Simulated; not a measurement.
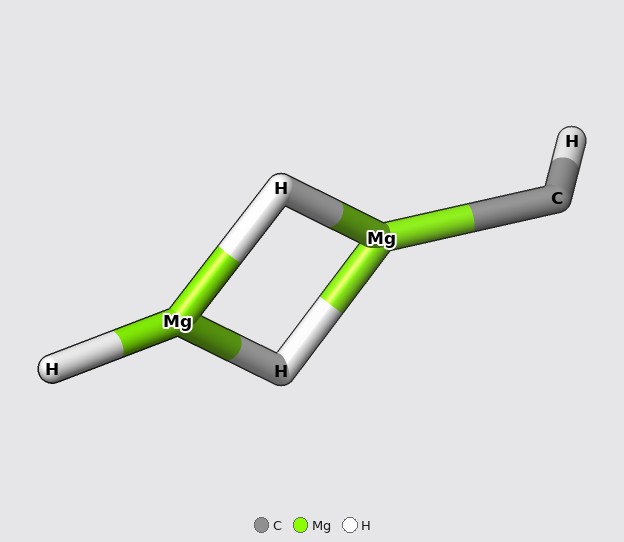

Rendered structure (stick style).

The geometry was computed by an optimisation with PBE-D4/def2-SVP. No frequency run is at hand to confirm it as a minimum.

What does the picture show?

Formula CH4Mg2. Coordination, clear cases only: 1 C bent.

Run time: the run behind this (7 atoms in its input) took 41 s (wall time) on 2 threads of Arm Neoverse V1. The host was shared, so the time is rough. The program was a development build.
